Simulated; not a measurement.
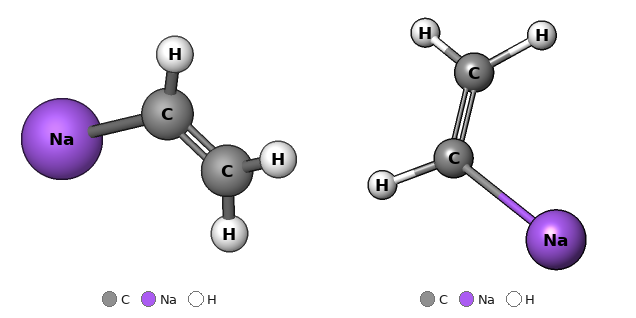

Both panels show the same species.

The geometry was computed by an optimisation with PBE0-D4/def2-TZVP. No frequency run is at hand to confirm it as a minimum.

> Which formula does it have?

C₂H₃Na, 6 atoms: 2 carbon, 3 hydrogen and 1 sodium.

> Give a SMILES string for it.

C=[CH][Na]

> Count the bonded pairs by element.

3 C–H, 1 C–C, 1 C–Na.

> Name some functional groups or characteristic bonds that it holds.

Among them: alkene.

> What is the point group of this geometry?

Cs.

More results for the same structure follow; atom numbers are the same in all pictures, views and colours differ.

Geometry

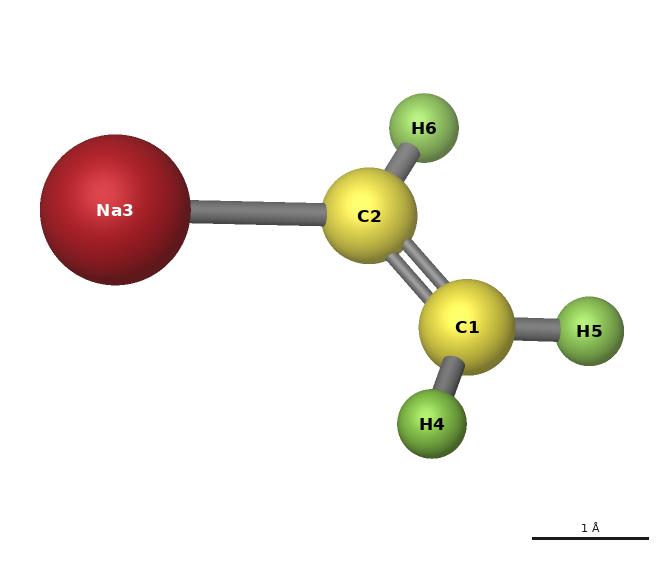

No frequency run is at hand to confirm it as a minimum.

Give these bond angles: C2–C1–H4, C2–C1–H5, H4–C1–H5, C1–C2–Na3, C1–C2–H6, Na3–C2–H6.

```
    angle  degrees
 C2–C1–H4    122.8
 C2–C1–H5    123.8
 H4–C1–H5    113.4
C1–C2–Na3    123.2
 C1–C2–H6    112.9
Na3–C2–H6    123.9
```

Dipole moment

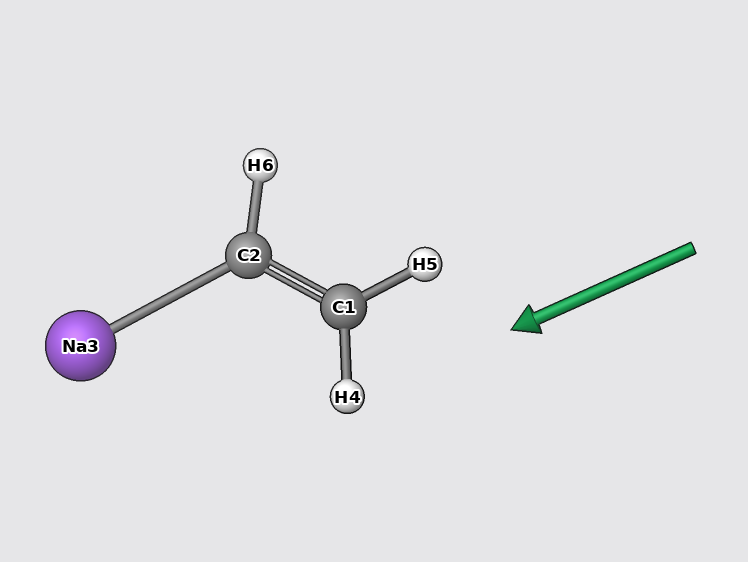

The arrow beside the molecule shows the direction of the dipole moment, from the negative to the positive end (its length means nothing). No frequency run is at hand to confirm it as a minimum. Properties computed with RKS PBE0-D4/def2-TZVP.

> How large is the dipole moment?

6.55 D; it points from the side of H5 to the side of Na3 (the outermost atoms at the two ends).

Electronic properties

No frequency run is at hand to confirm it as a minimum. Properties computed with RKS PBE0-D4/def2-TZVPP.

What does the calculation give?

- HOMO energy (Kohn–Sham orbital): −4.90 eV
- LUMO energy (Kohn–Sham orbital): −1.36 eV
- HOMO–LUMO gap: 3.54 eV

Charges

The questions are on Mulliken charges. No frequency run is at hand to confirm it as a minimum. Properties computed with RKS PBE0-D4/def2-TZVP.

> Which atom carries the highest charge (most positive or least negative)?

Na3 (0.73 e).

> And the lowest?

C2 (−0.71 e).

List the Mulliken charges.

```tsv
atom	value (e)
C1	−0.24
C2	−0.71
Na3	0.73
H4	0.07
H5	0.09
H6	0.07
```

Mulliken values depend strongly on the basis set and can even reverse the polarity of a bond.

Wall time of the runs with 6 atoms in the input: PBE0-D4/def2-TZVPP, 1.4 s; PBE0-D4/def2-TZVP relaxation, 13 s. They ran on 2 threads of Arm Neoverse V2. Launch command: `dft run in.yaml --threads 2 --pin off --events-out ev --progress --plain --max-ram 4352MiB`. The times give a sense of scale, and aren't a controlled comparison. The hosts were shared, and the program was a development build.
